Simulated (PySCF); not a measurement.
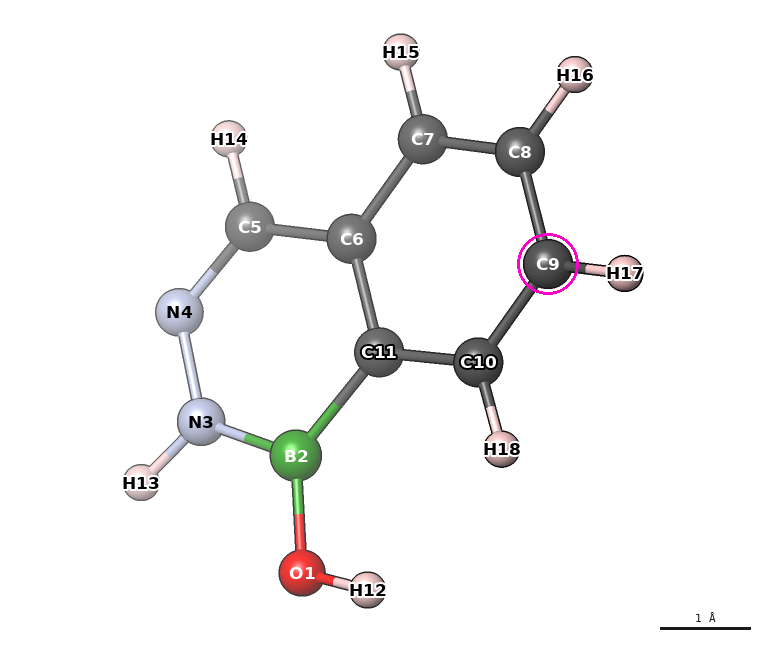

Orthographic view. Distant atoms are faded towards the background colour. Computed geometry: PBE0-D3(BJ)/def2-SVP optimisation. No frequency run is at hand to confirm it as a minimum.

Question: Name the neighbours of the circled atom.

Answer: The circled atom is C9; it is bonded to C8, C10, H17.

Question: What is the shortest path along bonds from the circled atom to H13?

Answer: C9–C10–C11–B2–N3–H13, 5 bonds; through space the two are 5.88 Å apart.

Question: Which atom is nearest the viewer?

Answer: H17, 2.0 Å in front of the mean position.

Question: Which two atoms are farthest apart in space?

Answer: H13 and H16, 7.13 Å.

The PBE0-D3(BJ)/def2-SVP geometry optimisation behind this (18 atoms in its input) took 2.7 min of wall time on one thread of Arm Neoverse V2, with a peak memory of 1.1 GiB. The host was shared, so the time is rough.
